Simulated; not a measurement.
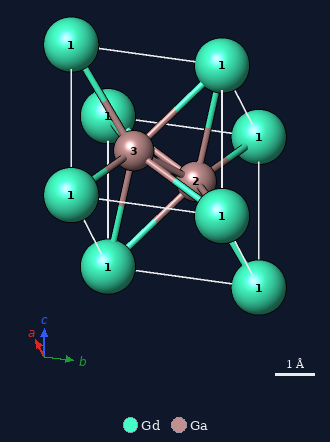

Figure 1. The structure as given in the input (ball-and-stick view of the cell of the calculation, seen at an oblique angle; atoms are numbered from 1 in the order of the input). An atom can appear more than once, as a periodic image. Near neighbours in the periodic cell (some may lie outside the picture): Gd has 12 Ga at 3.23 Å; Ga has 3 Ga at 2.36 Å and 6 Gd at 3.23 Å.

Single-point calculation, with input and output: GdGa₂ (part 1 of 2)

- system: GdGa₂ (P6/mmm, 3 atoms in the cell)
- method: DFT LDA+U, scalar-relativistic, plane waves, PAW, Ueff = 6 eV on Gd f

It belongs to a series of runs on one base structure; here: flat spin spiral, q = 0 GAMMA. Figures and captions count atoms from 1; the log counts them from 0 in places.

**Input file**
```yaml
crystal:
  lattice:
    - [4.0844300106, 0.0, 0.0]
    - [-2.0422150053, 3.5372201492, 0.0]
    - [0.0, 0.0, 4.4224658653]
  atoms:
    - { symbol: Gd, position: [0.0, 0.0, 0.0], spin: 7.84, spin_axis: [1.0, 0.0, 0.0] }
    - { symbol: Ga, position: [0.3333333333, 0.6666666667, 0.5] }
    - { symbol: Ga, position: [0.6666666667, 0.3333333333, 0.5] }
basis:
  ecutwfc: 420
  ecutrho_ratio: 4
kpoints:
  mp_grid: { grid: [8, 8, 6] }
hamiltonian:
  xc: lda
  hubbard: { sites: [{ species: Gd, l: f, u_eff: 6.0 }] }
scf:
  occupations: { method: gaussian, width: 0.05 }
  lower_state_search: "off"
output:
  forces: true
  stress: false
  eigenvalues: true
  populations: true
  hubbard: { sites: [{ species: Gd, l: f }] }
magnetization:
  noncollinear: true
  spin_orbit: false
  spin_spiral: { q: [0, 0, 0] }
```

Machine: 4 threads of Arm Neoverse V1, 24 GiB of memory available, shared host.

Run as:
```bash
dft run input.yaml --threads 4 --pin off --max-ram 9216MiB --backend cpu --events-out ev --progress --plain --runs-dir out
```

**Log**
```
Warning: magnetization.spin_spiral: disabling space-group detection — beside a Hubbard shell, its report or a lock it is not worked out which of the operations that keep the spiral keep those too, and one that does not would average them into another order's, and files of the run's orbitals state none, so no spatial operation reduces the k-mesh or symmetrises the density; of a planar spiral with no Hubbard correction or report and no files of its own orbitals, on a mesh that holds points beside their negatives, k and −k, whose spinors are each other's conjugates with the components exchanged, are solved as one point, and the moment along z is held at nought; crystal.symmetry.detect: false solves the whole mesh
Gd: projections on atomic orbitals take those of the free atom [Kr 4d10] 4f7 5s2 5p6 5d1 6s2, of charge +0.00 (hamiltonian.pseudopotentials.projection_atoms); the dataset's partial waves leave at most 2.5e-4 of an orbital's norm unspanned inside its sphere
Ga: projections on atomic orbitals take those of the free atom [Ar] 3d10 4s2 4p1, of charge +0.00 (hamiltonian.pseudopotentials.projection_atoms); the dataset's partial waves leave at most 1.1e-6 of an orbital's norm unspanned inside its sphere
band count auto-derived: 58, from the close of a first SCF at 54 (N_el = 44.0; filled up to band 44; 54 by the electrons, moments and atoms)
Engine: dft, aarch64-unknown-linux-gnu
Pseudopotentials: kind: paw
Pseudopotential: Gd, paw, valence charge 18, recommended cutoff 420 eV (normal), Gd.paw
Pseudopotential: Ga, paw, valence charge 13, recommended cutoff 420 eV (normal), Ga.paw
Functional definition: SPW92
  exchange = slater_x
  correlation = pw_c
Crystal: 3 atoms, lattice volume = 63.894 Å³
Basis set: ecut = 420 eV, 1215 PW (Γ)
Bands: 54, of which v1, the nominal top of the filled ones, is band 44 counted from 1 (43 counted from 0)
Symmetry: 1 space group operations
k-points: 384
Spin spiral: q = (0, 0, 0) of the reciprocal vectors; moments are told in the frame that turns with it, a site's in that at the site
Non-local potential: Gd, projectors of the file, l = 0: 3, l = 1: 2, l = 2: 2, l = 3: 3
Non-local potential: Ga, projectors of the file, l = 0: 2, l = 1: 2, l = 2: 3, l = 3: 1
PAW form: soft (Blöchl's): semilocal exchange-correlation on the pseudo side does not see the compensation charge
PAW frozen core: Gd, regenerated for the run's functional, and the local potential with it (the file was generated under x = pbe(κ = 0.804, μ = 0.2195149727645171), c = pbe(β = 0.06672455060314922))
PAW frozen core: Ga, regenerated for the run's functional, and the local potential with it (the file was generated under x = pbe(κ = 0.804, μ = 0.2195149727645171), c = pbe(β = 0.06672455060314922))
PAW one-centre angular grid: Gd, 590 points (default); XC on 64 Gauss nodes
PAW one-centre angular grid: Ga, 590 points (default); XC on 64 Gauss nodes
Initial density: superposition of atomic densities (chi_scale 0.1, normalization cell, long waves kept (reshape's long-wave potential 0.00 eV rms))
Starting moments: Σ|m| = 7.84 μB on 1 of 3 sites
Initial wavefunctions: pseudopotential atomic-orbital guess
Functional: x = slater, c = lda
SCF iter   1: F=—  HF=-16540.611959 eV  |F-HF|=—  |Δ(HF+E_count)|=         —  Δρ=3.49e-1  dr2=1.88e0  dr2_m=1.79e1  ethr=3.10e-3  |M|=7.65e0 ∫|m|=7.75e0 μB  |m|>n=0.0e0 m-floor=0.0e0 τ_xc=3.5e-32  β_m=1.00  ⟨swp⟩=5.8  Hψ=74883  notcnv=0
preconditioner: auto → Kerker (q_TF=auto, 2.564 Å⁻¹)  [metal: Δε(μ)=0.031 eV  Ē_g=13.426 eV  σ=0.050 eV  W_gap=0.33  n_scr=20 (ndim 8)  ℏωp=30.1 eV  f_vac=0.000  D(μ)=1.55/eV (n_scr^D=8)]
spin=Noncollinear: Kerker preconditioning applied to the charge; magnetization (m_x, m_y, m_z) channels mix plain (no charge-response kernel on spin).
SCF iter   2: F=—  HF=-16537.712619 eV  |F-HF|=—  |Δ(HF+E_count)|=    2.90e0  Δρ=3.83e-2  dr2=7.43e-1  dr2_m=9.32e-2  ethr=3.10e-3  |M|=7.31e0 ∫|m|=7.46e0 μB  |m|>n=3.5e-5 m-floor=0.0e0 τ_xc=6.1e-21  β_m=0.30  ⟨swp⟩=3.1  Hψ=45075  notcnv=0  defer=1558
SCF iter   3: F=—  HF=-16540.390770 eV  |F-HF|=—  |Δ(HF+E_count)|=    2.68e0  Δρ=2.19e-2  dr2=7.67e-2  dr2_m=7.03e-2  ethr=1.69e-3  |M|=7.29e0 ∫|m|=7.43e0 μB  |m|>n=0.0e0 m-floor=0.0e0 τ_xc=3.8e-21  β_m=0.30  ⟨swp⟩=3.1  Hψ=45137  notcnv=0  defer=1146
SCF iter   4: F=—  HF=-16541.554566 eV  |F-HF|=—  |Δ(HF+E_count)|=    1.16e0  Δρ=1.70e-2  dr2=1.14e-2  dr2_m=4.21e-2  ethr=1.74e-4  |M|=7.27e0 ∫|m|=7.41e0 μB  |m|>n=0.0e0 m-floor=0.0e0 τ_xc=2.4e-21  β_m=0.30  ⟨swp⟩=4.5  Hψ=44170  notcnv=0  defer=1140
SCF iter   5: F=—  HF=-16542.117706 eV  |F-HF|=—  |Δ(HF+E_count)|=   5.63e-1  Δρ=1.23e-2  dr2=6.42e-3  dr2_m=2.23e-2  ethr=2.58e-5  |M|=7.26e0 ∫|m|=7.39e0 μB  |m|>n=0.0e0 m-floor=0.0e0 τ_xc=1.5e-21  β_m=0.30  ⟨swp⟩=3.6  Hψ=42463  notcnv=0  defer=1140
SCF iter   6: F=—  HF=-16542.375591 eV  |F-HF|=—  |Δ(HF+E_count)|=   2.58e-1  Δρ=8.50e-3  dr2=2.79e-4  dr2_m=1.06e-2  ethr=1.46e-5  |M|=7.25e0 ∫|m|=7.37e0 μB  |m|>n=0.0e0 m-floor=0.0e0 τ_xc=9.5e-22  β_m=0.30  ⟨swp⟩=2.7  Hψ=40472  notcnv=0  defer=1146
Mixer restart at iter 6: flushing history
spin-set hold released at iteration 6 (site moments contracting): the magnetisation degrees of freedom join the quasi-Newton model from the next iteration; the mixer history was flushed
SCF iter   7: F=—  HF=-16542.505822 eV  |F-HF|=—  |Δ(HF+E_count)|=   1.30e-1  Δρ=5.84e-3  dr2=3.16e-4  dr2_m=4.99e-3  ethr=6.34e-7  |M|=7.24e0 ∫|m|=7.36e0 μB  |m|>n=0.0e0 m-floor=0.0e0 τ_xc=6.3e-22  β_m=0.65  ⟨swp⟩=2.9  Hψ=47995  notcnv=0  defer=1420
SCF iter   8: F=—  HF=-16542.635451 eV  |F-HF|=—  |Δ(HF+E_count)|=   1.30e-1  Δρ=1.13e-3  dr2=3.92e-4  dr2_m=1.87e-4  ethr=6.34e-7  |M|=7.22e0 ∫|m|=7.33e0 μB  |m|>n=0.0e0 m-floor=0.0e0 τ_xc=6.8e-23  β_m=0.60  ⟨swp⟩=4.6  Hψ=59825  notcnv=0  defer=1420
SCF iter   9: F=—  HF=-16542.635192 eV  |F-HF|=—  |Δ(HF+E_count)|=   2.59e-4  Δρ=3.59e-4  dr2=2.14e-5  dr2_m=1.89e-5  ethr=6.34e-7  |M|=7.22e0 ∫|m|=7.33e0 μB  |m|>n=0.0e0 m-floor=0.0e0 τ_xc=5.3e-23  β_m=0.69  ⟨swp⟩=2.9  Hψ=39564  notcnv=0  defer=1420
SCF iter  10: F=—  HF=-16542.635210 eV  |F-HF|=—  |Δ(HF+E_count)|=   1.81e-5  Δρ=1.45e-4  dr2=1.31e-5  dr2_m=3.10e-6  ethr=4.87e-8  |M|=7.22e0 ∫|m|=7.33e0 μB  |m|>n=0.0e0 m-floor=0.0e0 τ_xc=3.7e-23  β_m=0.84  ⟨swp⟩=2.2  Hψ=38363  notcnv=0  defer=1346
SCF iter  11: F=—  HF=-16542.635208 eV  |F-HF|=—  |Δ(HF+E_count)|=   1.95e-6  Δρ=3.68e-5  dr2=1.39e-6  dr2_m=6.50e-8  ethr=2.97e-8  |M|=7.22e0 ∫|m|=7.33e0 μB  |m|>n=0.0e0 m-floor=0.0e0 τ_xc=2.8e-23  β_m=0.86  ⟨swp⟩=2.1  Hψ=35860  notcnv=0  defer=1346
SCF iter  12: F=—  HF=-16542.635208 eV  |F-HF|=—  |Δ(HF+E_count)|=   2.57e-7  Δρ=2.70e-5  dr2=4.01e-7  dr2_m=4.71e-10  ethr=3.16e-9  |M|=7.22e0 ∫|m|=7.33e0 μB  |m|>n=0.0e0 m-floor=0.0e0 τ_xc=2.7e-23  β_m=0.73  ⟨swp⟩=2.2  Hψ=36394  notcnv=0  defer=1346
SCF iter  13: F=-16542.635207 eV  HF=-16542.635207 eV  |F-HF|=3.15e-8  |Δ(HF+E_count)|=   2.97e-7  Δρ=7.67e-6  dr2=5.82e-8  dr2_m=1.59e-9  ethr=2.27e-10  |M|=7.22e0 ∫|m|=7.33e0 μB  |m|>n=0.0e0 m-floor=0.0e0 τ_xc=2.6e-23  ⟨swp⟩=11.9  Hψ=130572  notcnv=0
SCF 1, on 54 bands, converged in 13 iterations: F = -16542.635207 eV; the run's SCF on all bands comes behind
  greatest PAW one-centre occupation: 0.994 electrons in one spin orbital (limit 2), on the Ga atom at site 2 (counted from 0), in its partial waves of l = 2
The result of the SCF on 54 bands, without a stress, told ahead of the SCF on all bands, whose result is the run's:
SCF converged after 13 iterations
Magnetization: |M| = 7.2195 μB,  M = (+7.2195, +0.0000, +0.0000) μB
Absolute magnetization: 7.3235 μB (∫|m|, with the PAW one-centre terms)
  site 0: m = (+7.1301, +0.0000, +0.0000) μB, |m| = 7.1301 μB  (R = 1.33 Å)
  site 1: m = (-0.0157, -0.0000, -0.0000) μB, |m| = 0.0157 μB  (R = 0.97 Å)
  site 2: m = (-0.0157, +0.0000, -0.0000) μB, |m| = 0.0157 μB  (R = 0.97 Å)
Free energy (F): -16542.635207 eV
Harris-Foulkes:  -16542.635207 eV  (|F-HF|=3.15e-8)
Internal energy: -16542.634268 eV  (E = F + TS)
E sigma→0 (E₀):  -16542.634738 eV
Entropy (-TS):   -0.000939 eV (-0.313 meV/atom)
Fermi energy:    11.638839 eV
--- Per-component energies (eV) ---
  E_band       = -85.290012
  E_kinetic    = 639.019513
  E_local      = -5658.975545  (includes V_loc(G=0)·N_el)
  E_nonlocal   = 1140.199173
  E_hartree    = 2556.907939
  E_xc         = -372.420270
  E_vxc        = -374.002243  (∫ρ·V_xc dr)
  E_hubbard    = 0.055298  (on-site DFT+U / exact-exchange correction)
  E_vhub       = -20.924254  (the Hubbard potential's part of the band-sum identity)
  E_paw        = -10063.985814  (= ΣΔE_a)
  E_vpaw       = -924.428074  (= ΣTr[D̂ρ^β])
  E_aug_tail   = -0.000256  (compensation charges beyond the density's cutoff)
  E_ewald      = -4788.170299
  E_core_change = 4.735993  (= ΣΔE_core)
  E_smearing   = -0.000939  (= −TS)
  E_closure    = -0.000000  (closes the sum)
  Σ components = -16542.635207   (vs F -16542.635207, Δ=0.00e0)
--- Forces (eV/Å), atoms counted from 1 ---
  atom   1  Gd    -0.00000001    -0.00000002     0.00000001
  atom   2  Ga     0.00000002     0.00000000     0.00000000
  atom   3  Ga    -0.00000002    -0.00000000    -0.00000000
  max |Σ_I F_I| component: 2.27e-8 eV/Å
--- Band table (eV; the first three rows and the last of 384) ---
  k-point 0: bands = ["-33.7460", "-30.7662", "-11.1380", "-11.0001", "-11.0001", "-8.9214", "-8.7479", "-8.7479", "-3.1733", "-3.1684", "-3.0709", "-3.0709", "-3.0634", "-3.0634", "-3.0154", "-3.0154", "-3.0123", "-3.0123", "-2.8399", "-2.8399", "-2.8377", "-2.8377", "-2.6889", "-2.6889", "-2.6849", "-2.6849", "-2.6308", "-2.6285", "1.7516", "1.8219", "3.4555", "3.4566", "3.4716", "3.4716", "3.4776", "3.4776", "3.5156", "10.8485", "10.9435", "11.0221", "11.1102", "11.1102", "11.3571", "11.3846", "11.3846", "13.3439", "13.7015", "14.3201", "14.3201", "14.3453", "14.3453", "14.4957", "14.4957", "14.6274"]
  k-point 1: bands = ["-33.7457", "-30.7657", "-11.1561", "-10.9990", "-10.9990", "-8.9492", "-8.7463", "-8.7463", "-3.1699", "-3.1655", "-3.0708", "-3.0708", "-3.0633", "-3.0633", "-3.0170", "-3.0170", "-3.0135", "-3.0135", "-2.8429", "-2.8429", "-2.8399", "-2.8399", "-2.6861", "-2.6861", "-2.6829", "-2.6829", "-2.6288", "-2.6263", "1.9422", "2.0235", "3.4540", "3.4572", "3.4743", "3.4743", "3.4745", "3.4745", "3.5157", "9.2239", "9.4784", "11.3205", "11.3205", "11.5698", "11.5698", "12.2334", "12.6400", "13.4835", "13.6423", "13.6423", "13.8455", "14.0852", "14.0852", "14.4666", "14.4666", "14.6275"]
```

Cost: the LDA+U single point behind this (3 atoms in its input) needed 5.2 min on 4 threads of Arm Neoverse V1. The machine was shared, so the time is rough. The program was a development build.
